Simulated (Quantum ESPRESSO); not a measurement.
# Band gap under strain: 2H-TiI₂ monolayer

Runs of 2H-TiI₂ monolayer, by PBE in Quantum ESPRESSO; each point is a run of its own. Spin–orbit coupling is left out.

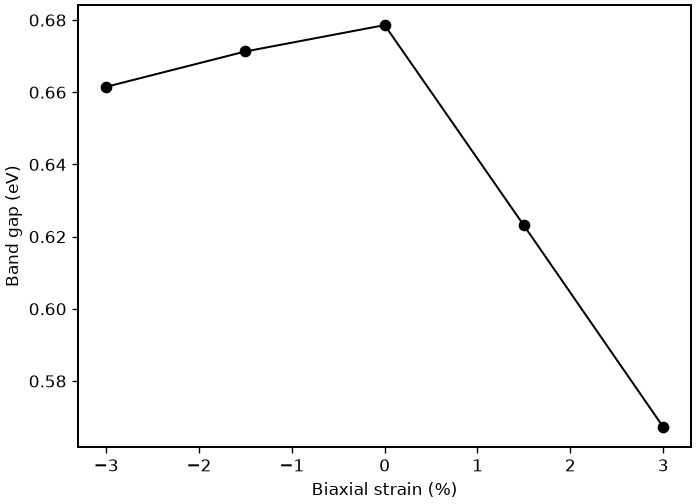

The gap is 0.68 eV in the starting cell, from which the strain counts, 0.66 eV at −3 % and 0.57 eV at +3 %. It is widest at 0 %. The gaps are taken between the mesh's k-points, so a finer mesh can make them a little smaller.

Unless a measurement is named, the values are calculated.

The run (Quantum ESPRESSO, whole script of 5 runs, PBE, TiI2, k-mesh 12×12×1, cutoff 76 Ry) took 11 min on 4 MPI ranks of Arm Neoverse V2, shared host.

[This study's Quantum ESPRESSO runs used version 7.5.]
